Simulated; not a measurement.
## Electronic structure of C2H8N2Si (SMILES N=C([SiH3])CN) in real space

```xyz
13

N    -1.4232    0.0099    1.0047
C    -0.3355   -0.2530    0.4077
Si    0.7066   -1.6864    1.0737
C     0.1678    0.5245   -0.7958
N    -0.6368    1.6978   -1.0564
H    -1.8734    0.8046    0.5297
H     1.9682   -1.1497    1.6560
H     1.0888   -2.5896   -0.0483
H    -0.0561   -2.4331    2.0987
H     1.2387    0.7349   -0.6501
H     0.1164   -0.1460   -1.6612
H    -0.3260    2.4916   -0.5130
H    -0.6152    1.9595   -2.0308
```

Geometry: PBE0-D4/def2-TZVP.

Level of theory: RKS PBE0-D4/def2-TZVPP.

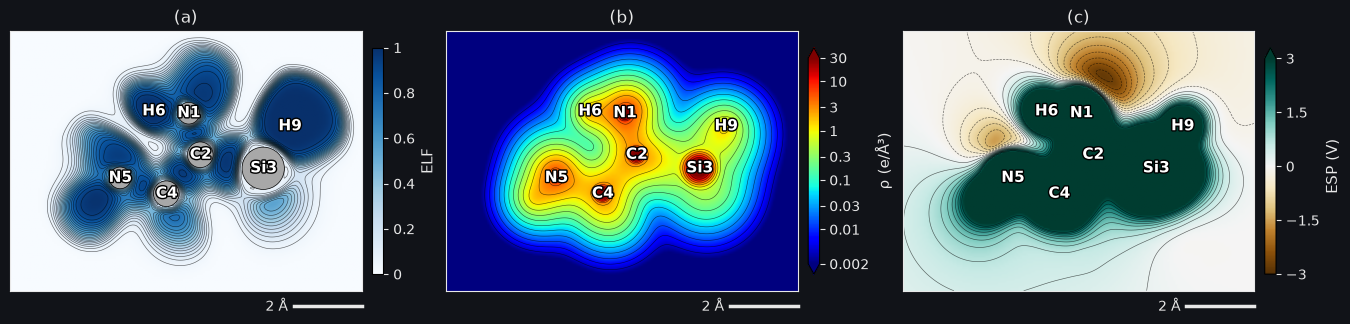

Figure 1. (a) ELF; (b) total electron density; (c) electrostatic potential on the plane of atoms N1, C2 and C4. Grey discs cover the atomic cores in the ELF map.

Question: What do the fields say about this system?

Answer:
- The section cuts through N, C, Si and H sites.
- C–N (1.27 Å): the density is about 2.9 e/Å³ at the midpoint; the ELF peaks at about 0.90 between the atoms (a multiple bond).
- C–C (1.52 Å): the density is about 1.7 e/Å³ at the midpoint; the ELF peaks at about 0.95 between the atoms, as expected for localised, covalent bonding.
- C–Si (1.89 Å): the density is about 0.96 e/Å³ at the midpoint; the ELF peaks at about 1 between the atoms; a shared electron pair.
- N–H (1.03 Å): ρ is about 2.9 e/Å³ halfway; the ELF climbs to about 1 towards the hydrogen, as it does in any bond to H: a covalent bond by its length.
- C–N (1.45 Å): the density is about 2 e/Å³ at the midpoint; the ELF peaks at about 0.95 between the atoms: a shared electron pair.
- The ELF also peaks beside N5 and N1, away from the bonds: lone-pair regions.
- In this plane, outside the dense part of the molecule, the potential is most negative (−2.8 V) near N1.

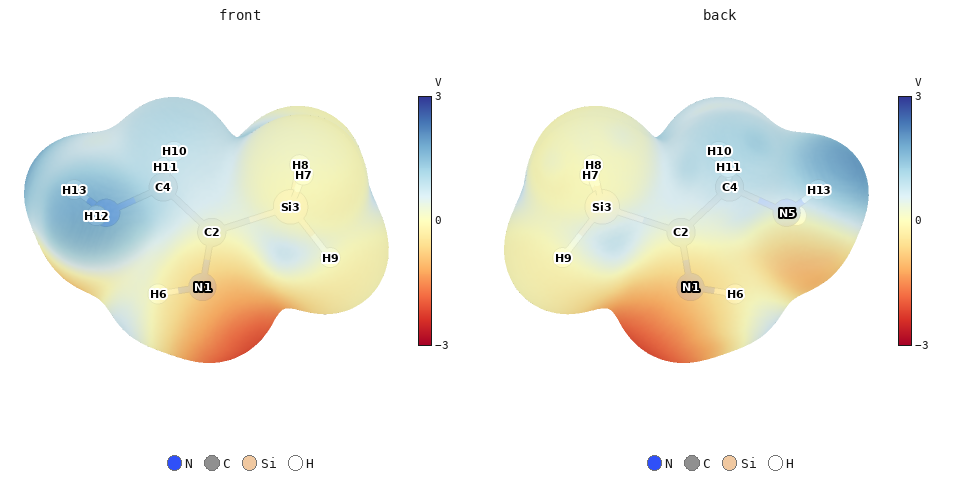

Figure 2. The electrostatic potential painted on the density surface at 0.002 e/bohr³, seen from the front and from behind; red is negative and blue positive.

Question: Which sites attract a positive test charge, and which a negative one?

Answer: A positive charge is drawn to the negative regions and a negative charge to the positive ones. The most negative region (about −2.0 V) lies over N1, the most positive (about +1.9 V) over H12 and H13. N1 is a likely acceptor of a hydrogen bond.

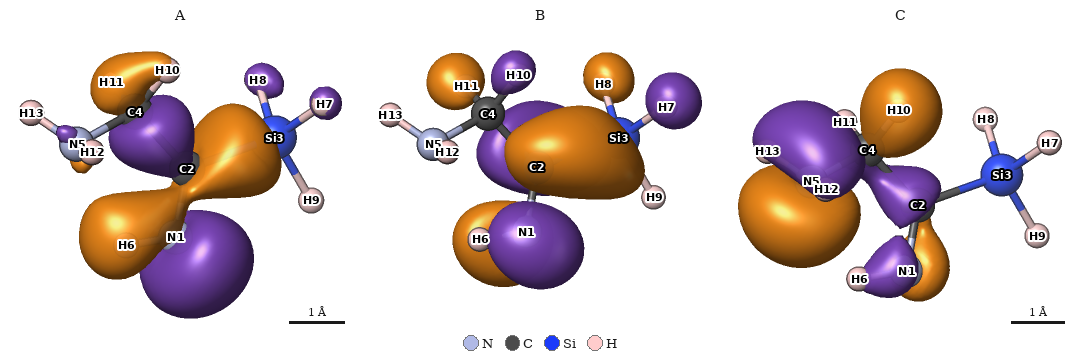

Figure 3. Three frontier orbitals at ±0.1 Å⁻³ᐟ² (orange and purple are the two phases), in no order.

Question: Which picture is the HOMO−1, the HOMO and the LUMO?

Answer: C is the HOMO−1 (−7.59 eV). By Hirshfeld shares it lies mainly on N5 (about 65 %), C4 (about 10 %) and H10 (about 5 %). A is the HOMO (−7.13 eV). It lies mainly on N1 (about 50 %), C2 (about 15 %), C4 (about 10 %), Si3 (about 10 %) and H6 (about 10 %). B is the LUMO (−0.41 eV). By Hirshfeld shares it lies mainly on N1 (about 35 %), C2 (about 30 %) and Si3 (about 15 %); π-antibonding (π*) across N1–C2.

Question: What is the HOMO–LUMO gap?

Answer: 6.72 eV between the orbital energies.

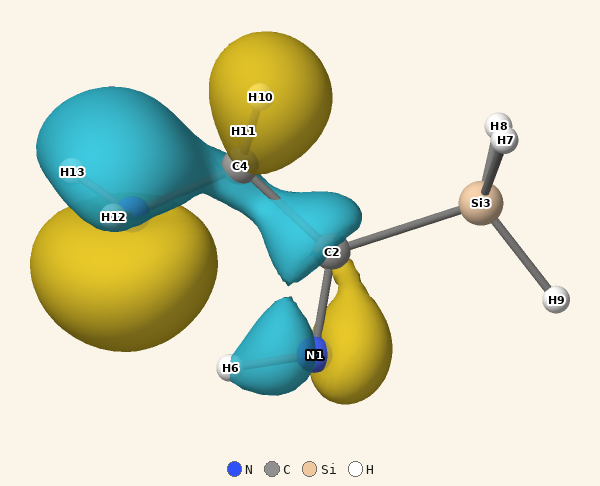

Figure 4. The HOMO−1 at ±0.1 Å⁻³ᐟ² (yellow and cyan are the two phases), seen across its widest extent.

Question: What is the character of this orbital?

Answer: Its weight (Hirshfeld) is mainly on N5 (about 65 %), C4 (about 10 %) and H10 (about 5 %). Its energy is −7.59 eV.

Time and hardware: the PBE0-D4/def2-TZVPP single point behind this (13 atoms in its input) took 2.3 s of wall time on 4 threads of Intel Xeon Platinum 8488C. The command was `dft run in.yaml --threads 4 --pin off --events-out ev --progress --plain --max-ram 10444MiB`. The host was shared, and the program was a development build.
